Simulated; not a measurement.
# The band structure of honeycomb GaN monolayer in an electric field

Honeycomb GaN monolayer, a = 3.207 Å in the plane. A PBE calculation by the program (a plane-wave cutoff of 420 eV and 18 × 18 × 1 k-points). The field stands at right angles to the layer. Each panel has its zero at its own valence-band top.

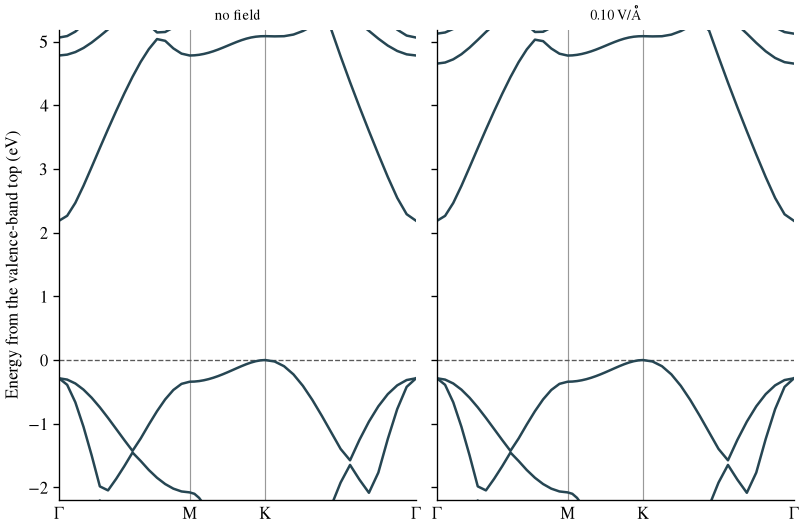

| field | gap on the path (eV) | smallest vertical gap (eV) | valence top | conduction bottom |
| --- | --- | --- | --- | --- |
| no field | 2.19 | 2.47 | K | Γ |
| 0.10 V/Å | 2.18 | 2.47 | K | Γ |

The gap on this path changes by less than 0.01 eV. Gaps from PBE tend to fall short of measured ones, often by a third or more.

Wall times of the underlying runs (PBE-D3(BJ), GaN, 2 atoms, k-mesh 18×18×1, cutoff 420 eV), all on 2 threads of Intel Xeon Platinum 8488C (Sapphire Rapids), shared host:

| run | wall time |
| --- | --- |
| SCF, bands and DOS | 4.8 s |
| SCF and bands | 5 s |
